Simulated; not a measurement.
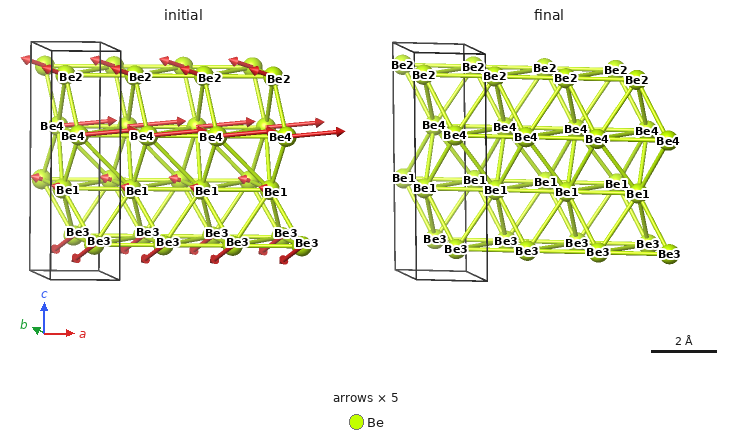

The structure of crystalline Be (a generated structure, set up in P1) (coarse preliminary run) before (left) and after (right) a relaxation, at one scale. The red arrows give the displacements (the part carried along by the change of the cell is left out), 5 times their true length.

The picture is a ball-and-stick view of the cell of the calculation, repeated 4 × 2 × 1 with one cell outlined, seen slightly off an axis.

Level of theory: DFT PBE, scalar-relativistic, plane waves, PAW. Settings: plane-wave cutoff 420 eV; k-point mesh 12 × 12 × 4; occupations gaussian; smearing width 0.2 eV; no spin polarisation; cell and atoms relaxed; force threshold 0.025 eV/Å; at most 60 steps.

> What changed between the two?

Be4 moves most relative to the cell: 0.38 Å roughly along +a. The volume changes by +1.7 %, with a 2.208 → 2.263 Å (+2.5 %), b 2.259 → 2.262 Å (+0.1 %), c 7.182 → 7.125 Å (−0.8 %), α 91.2° → 90.0°, β 88.1° → 90.0°, γ 119.9° → 120.0°. Near-neighbour distances that change, for instance: Be2–Be4 2.536 → 2.208 Å, Be2–Be3 2.511 → 2.209 Å, Be1–Be3 1.983 → 2.209 Å, Be2–Be4 (another image) 2.006 → 2.209 Å. The space group (tolerance 0.01 Å) goes from P1 (No. 1) to P6_3/mmc (No. 194). Over 3 accepted moves (4 points after the start) the energy falls by 0.600 eV per cell of the calculation. Largest force component: 1.4 eV/Å at the start, 0.0023 eV/Å at the end. Pressure: 5.55 GPa at the start and 0.10 GPa at the end. The SCF was repeated once at an unchanged geometry on a basis and grid sized afresh for the cell, which shifted the energy by 0.2 meV per cell of the calculation at most. The run took 98 s on 1 thread of Intel(R) Xeon(R) Processor @ 2.50GHz (Skylake/Cascade Lake), with other jobs on the host, peak memory 0.43 GiB.
